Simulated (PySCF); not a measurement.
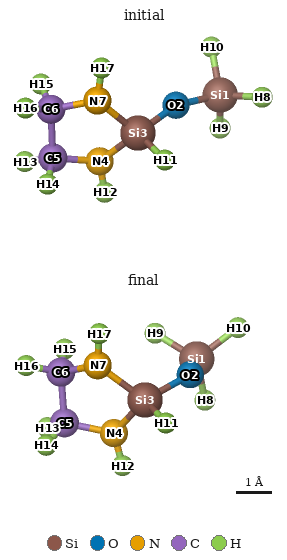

The structure of C$_{2}$H$_{10}$N$_{2}$OSi$_{2}$ before (top) and after (bottom) a relaxation, at one scale.

The picture is a ball-and-stick view, seen at a tilt.

The start comes from GFN2-xTB. Its atoms were then displaced at random by about 0.01 Å.

Theory: PySCF, PBE0-D3(BJ)/def2-SVP geometry optimisation, gas phase. 

What changed between the two?

Answer. The atom that moves furthest after the best rigid fit is H9 (2.62 Å). By element the largest moves are H 2.62 Å, O 0.79 Å, Si 0.68 Å, N 0.58 Å, C 0.47 Å. Among the contacts that change: Si1–H9 1.425 → 1.496 Å, Si3–N4 1.687 → 1.733 Å, O2–Si3 1.626 → 1.667 Å, Si1–H8 1.454 → 1.493 Å. Bond angles that change, for instance: Si1–O2–Si3 160.8° → 129.2°, N7–Si3–H11 109.7° → 114.3°, C5–N4–H12 111.5° → 116.1°. Among other motions, torsion angles change about O2–Si3 by about 100°. The energy falls by 0.367 eV in 24 geometry steps.

Time and hardware: the PBE0-D3(BJ)/def2-SVP geometry optimisation behind this (17 atoms in its input) took 8 min (wall time) on one thread of Arm Neoverse N1, with a peak memory of 0.65 GiB. The host was shared with other jobs, which can slow a run.
